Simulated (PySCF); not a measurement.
# C5H4CuF6O2P (Cu(hfac)(PH3)): what the fields show

```yaml
atoms:
  - { symbol: Cu, position_ang: [-0.8561, -1.2884, 0.8660] }
  - { symbol: O, position_ang: [0.7573, -1.2508, -0.2879] }
  - { symbol: C, position_ang: [1.2112, -0.2017, -0.7940] }
  - { symbol: C, position_ang: [2.4697, -0.4369, -1.6451] }
  - { symbol: F, position_ang: [2.2118, -1.3226, -2.6047] }
  - { symbol: F, position_ang: [3.4454, -0.9277, -0.8820] }
  - { symbol: F, position_ang: [2.9238, 0.6748, -2.2245] }
  - { symbol: C, position_ang: [0.7259, 1.1085, -0.6747] }
  - { symbol: C, position_ang: [-0.4056, 1.4286, 0.0892] }
  - { symbol: C, position_ang: [-0.8617, 2.8954, 0.1320] }
  - { symbol: F, position_ang: [-2.1056, 2.9949, -0.3324] }
  - { symbol: F, position_ang: [-0.0879, 3.7026, -0.5931] }
  - { symbol: F, position_ang: [-0.8537, 3.3396, 1.3864] }
  - { symbol: O, position_ang: [-1.1313, 0.6696, 0.7681] }
  - { symbol: H, position_ang: [1.2446, 1.9071, -1.1986] }
  - { symbol: P, position_ang: [-1.9227, -2.9186, 1.8061] }
  - { symbol: H, position_ang: [-1.2093, -3.9939, 2.3984] }
  - { symbol: H, position_ang: [-2.7915, -3.6977, 0.9979] }
  - { symbol: H, position_ang: [-2.8271, -2.6894, 2.8773] }
```

Geometry: PBE0-D3(BJ)/def2-SVP.

All numbers below come from CAM-B3LYP/def2-SVPD, SCF density, gas phase (PySCF).

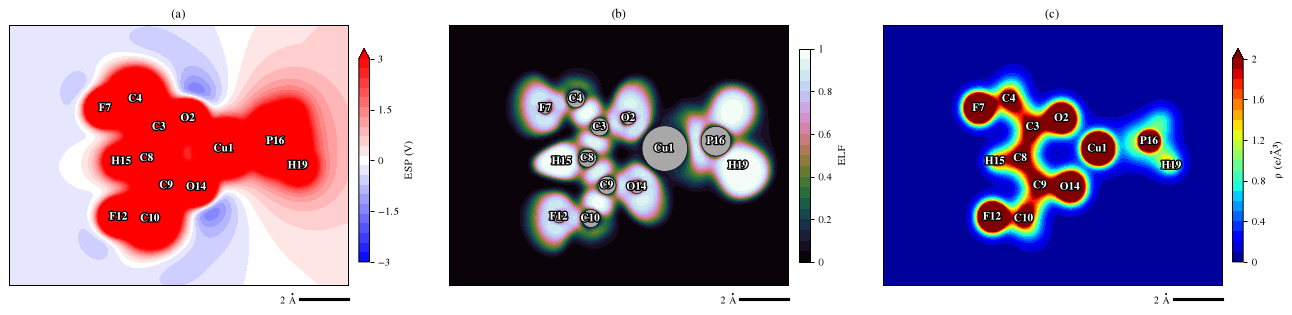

Figure 1. (a) electrostatic potential; (b) electron localisation function; (c) electron density on the plane of atoms C10, C9 and O14. Grey discs cover the atomic cores in the ELF map.

Q: Interpret the plot.

A:
- The section cuts through Cu, O, C, F, H and P sites.
- C–O (1.25 Å): ρ is about 3 e/Å³ halfway; the ELF peaks at about 0.90 between the atoms; a polar covalent bond.
- C–F (1.33 Å): the density is about 2.4 e/Å³ at the midpoint; the ELF peaks at about 0.85 between the atoms; a shared but strongly polarised pair.
- C–C (1.40 Å): the density is about 2.1 e/Å³ at the midpoint; the ELF peaks at about 0.95 between the atoms (localised, covalent bonding).
- Cu–O (1.98 Å): the density is about 0.51 e/Å³ at the midpoint; the ELF peaks at about 0.90 in the valence shell of O, 0.5 Å from its nucleus, and is about 0.10 at the midpoint.
- Cu–P (2.16 Å): ρ at the midpoint is about 0.65 e/Å³; the ELF peaks at about 0.90 between the atoms.
- The ELF also peaks beside F12, away from the bonds: lone-pair regions.
- In this plane, outside the dense part of the molecule, the potential is most negative (−1.5 V) near O14.

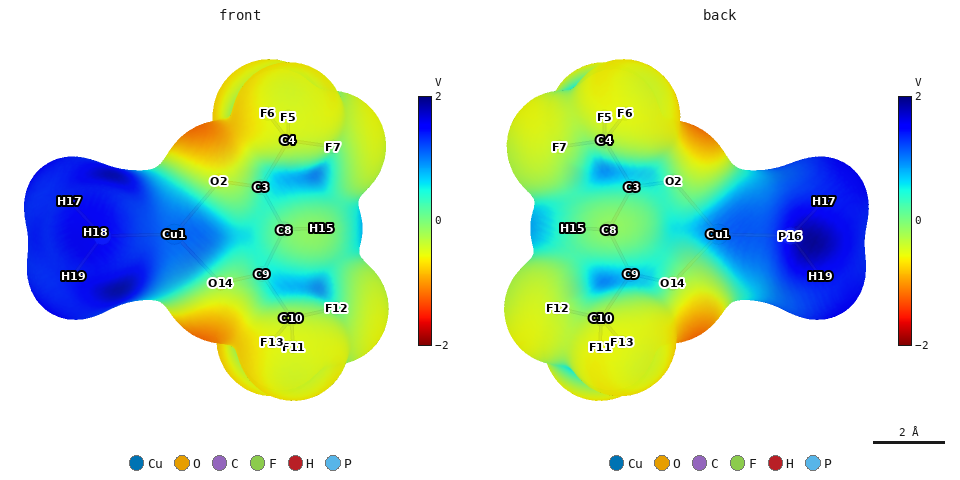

Figure 2. The molecular electrostatic potential painted on the density surface at 0.002 e/bohr³, seen from the front and from behind; the colour scale runs from red (negative) to blue (positive).

Q: Where is the surface potential most negative and most positive?

A: The most negative region (about −1.1 V) lies over O2 and O14, the most positive (about +1.9 V) over P16.

Q: How polar is the molecule by this calculation?

A: Its dipole moment is 6.12 D.

The TDDFT CAM-B3LYP/def2-SVPD run behind this (19 atoms in its input) needed 2.1 min of wall time on 2 threads of AMD EPYC 9R45, with a peak memory of 3.4 GiB. The host was shared with other jobs.
